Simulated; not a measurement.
# Calculations on TaH₃O₂Cl₄

### Relaxation

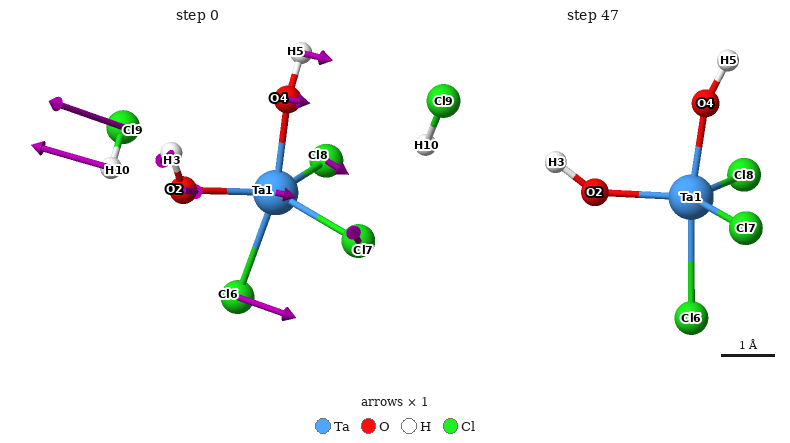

The structure of TaH3O2Cl4 before (left) and after (right) a relaxation, at one scale. The purple arrows give the displacements, at their true length.

A ball-and-stick model, seen at a tilt.

The run was meant to prepare an end point of a later path (reaction) calculation, from a guessed geometry; whether the relaxed structure still is that end point isn't judged here.

Theory: RHF/def2-SVP.

Input file:
```yaml
crystal:
  periodic: [false, false, false]
  atoms:
    - { symbol: Ta, position_ang: [-0.10467, 0.098156, -0.004767] }
    - { symbol: O, position_ang: [1.858213, 0.148541, -0.157558] }
    - { symbol: H, position_ang: [2.401573, 0.110139, 0.618584] }
    - { symbol: O, position_ang: [0.122765, -0.441962, 1.774509] }
    - { symbol: H, position_ang: [-0.102234, -1.005926, 2.497624] }
    - { symbol: Cl, position_ang: [-0.13316, 0.234515, -2.357352] }
    - { symbol: Cl, position_ang: [-0.954007, 2.184926, 0.431244] }
    - { symbol: Cl, position_ang: [-1.840333, -1.479891, -0.146264] }
    - { symbol: Cl, position_ang: [1.744028, -2.961544, -0.8493] }
    - { symbol: H, position_ang: [2.347025, -1.805655, -1.073119] }
basis:
  gaussian: { orbitals: def2-SVP }
hamiltonian:
  xc: hf
relax:
  f_tol: 0.03
  max_steps: 50
```

Launched with:
```bash
dft run input.yaml --threads 4 --pin off --max-ram 5120MiB --backend cpu --events-out ev --progress --plain --runs-dir out
```

### What changed between the two?

The largest move after the best rigid fit is that of Cl9, 2.11 Å. By element the largest moves are Cl 2.11 Å, H 1.67 Å, O 0.90 Å, Ta 0.40 Å. Among the contacts that change: Ta1–O2 1.969 → 1.841 Å, Ta1–Cl7 2.295 → 2.349 Å, Cl9–H10 1.323 → 1.275 Å, Ta1–Cl6 2.357 → 2.380 Å. Bond angles that change, for instance: Ta1–O2–H3 120.4° → 145.1°, O2–Ta1–Cl8 138.5° → 116.0°, Cl7–Ta1–Cl8 110.4° → 127.9°. The energy falls by 23.8 kJ/mol in 42 accepted moves (47 points after the start). The largest force component goes from 1.5 to 0.022 eV/Å. The line search rejected the trial steps at points 9, 12, 18, 21, 33 of the run, counted from 0. The forces were under the threshold at step 40 (counted from 0), but the run went on from there.

Limits of the set-up: the start holds two separate molecules, 2.2 Å apart at their closest, whose relative position is a soft coordinate and is computed without a dispersion correction; Hartree-Fock leaves out electron correlation.

### Relaxation

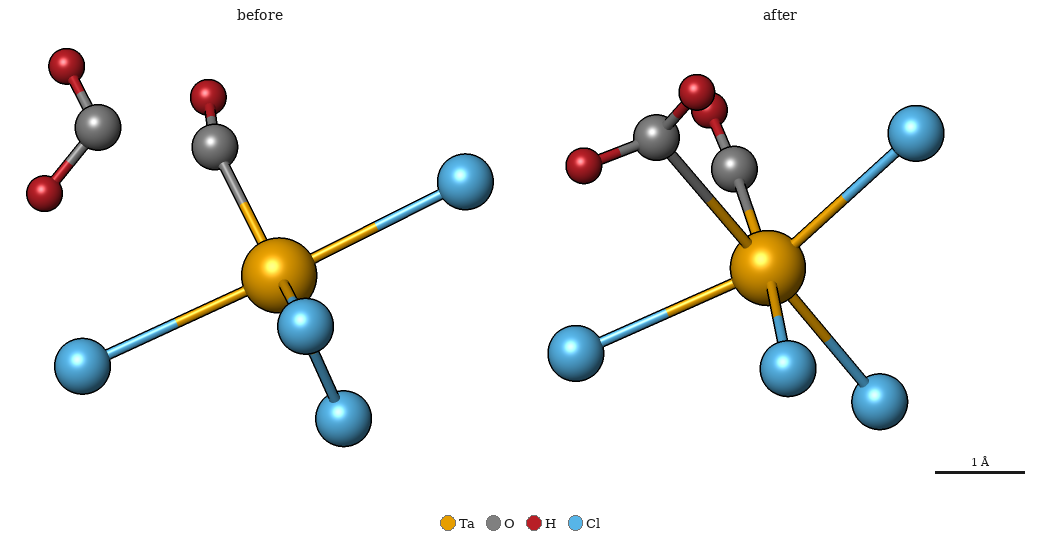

The structure of TaH$_{3}$O$_{2}$Cl$_{4}$ before (left) and after (right) a relaxation, at one scale.

A ball-and-stick model, seen from a free direction.

The run was meant to prepare an end point of a later path (reaction) calculation, from a guessed geometry; whether the relaxed structure still is that end point isn't judged here.

Method: RHF/def2-SVP.

The input:
```yaml
crystal:
  periodic: [false, false, false]
  atoms:
    - { symbol: Ta, position_ang: [-0.470306, -0.492735, -0.206832] }
    - { symbol: O, position_ang: [2.706785, -0.035833, -0.17322] }
    - { symbol: H, position_ang: [2.991144, -0.106083, 0.724062] }
    - { symbol: O, position_ang: [0.242697, -0.514843, 1.496575] }
    - { symbol: H, position_ang: [0.150344, -0.57501, 2.435485] }
    - { symbol: Cl, position_ang: [0.20631, 0.374899, -2.244682] }
    - { symbol: Cl, position_ang: [-1.559886, 1.539388, 0.273963] }
    - { symbol: Cl, position_ang: [-2.457932, -1.626502, -0.330351] }
    - { symbol: Cl, position_ang: [0.764215, -2.545696, -0.715229] }
    - { symbol: H, position_ang: [2.765828, -0.936284, -0.526171] }
basis:
  gaussian: { orbitals: def2-SVP }
hamiltonian:
  xc: hf
relax:
  f_tol: 0.03
  max_steps: 50
```

Run as
```bash
dft run input.yaml --threads 4 --pin off --max-ram 5120MiB --backend cpu --events-out ev --progress --plain --runs-dir out
```

Question: Summarise the run.

Answer: The atom that moves furthest after the best rigid fit is H10 (1.90 Å). By element the largest moves are H 1.90 Å, Cl 1.22 Å, O 0.69 Å, Ta 0.36 Å. Some distances before and after: Ta1–O2 3.210 → 2.322 Å, Ta1–H3 3.605 → 2.887 Å, Ta1–H10 3.282 → 2.887 Å, Ta1–Cl6 2.316 → 2.394 Å. New bonds form, among them: Ta1–O2 (3.21 → 2.32 Å). Bond angles that change, for instance: O4–Ta1–Cl6 134.7° → 168.5°, Cl7–Ta1–Cl9 177.2° → 157.3°, Cl6–Ta1–Cl8 113.0° → 94.9°. The energy falls by 76.0 kJ/mol in 26 accepted moves (32 points after the start). Largest force component: 1.1 eV/Å at the start, 0.022 eV/Å at the end. The line search rejected the trial steps at points 9, 11, 19, 22, 27, 30 of the run, counted from 0. The forces were under the threshold at step 29 (counted from 0), but the run went on from there.

Limits of the set-up: the start holds two separate molecules, 2.6 Å apart at their closest, whose relative position is a soft coordinate and is computed without a dispersion correction; Hartree-Fock leaves out electron correlation.

### Path

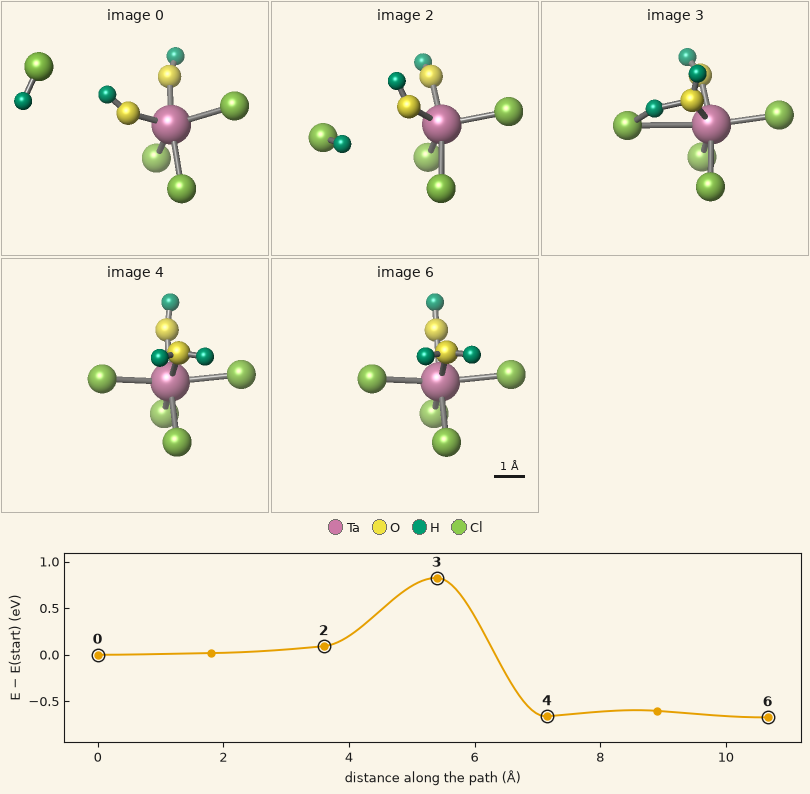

A search for the minimum-energy path of TaH3O2Cl4, made up at the start of TaH2O2Cl3 and HCl by the nudged elastic band. Images are numbered from 0 (start) to 6 (end). A ball-and-stick model, seen at a tilt.

Method: RHF/def2-SVP. Set-up: 5 movable images; climbing image; force threshold 0.05 eV/Å; iteration limit 60; starting path through a guess of the saddle point.

Read off the barrier and say what moves.

Answer. The path has more than one stage, and so few images may leave a stage unresolved. Breaking: Cl–H (1.27 → 3.88 Å). Forming: H–O (3.60 → 0.95 Å), Cl–Ta (5.09 → 2.38 Å). Forward barrier 0.83 eV, backward barrier 1.50 eV, with image 3 at the top; the reaction energy is −0.67 eV. The profile has 2 maxima (images 3, 5) with a dip at image 4 (−0.66 eV), so the process runs in steps. The band converged in 38 iterations. The largest component of the band force went from 190 to 0.041 eV/Å. The climbing image converged on the top of the path. Its vibrational analysis gives one imaginary mode (1312i cm⁻¹), as a transition state must have.

Limits of the set-up: the start holds two separate molecules, 2.5 Å apart at their closest, whose relative position is a soft coordinate and is computed without a dispersion correction; Hartree-Fock leaves out electron correlation.

Cost: 6.7 min on 4 threads of Arm Neoverse V2, on a shared host, peak memory 0.48 GiB.
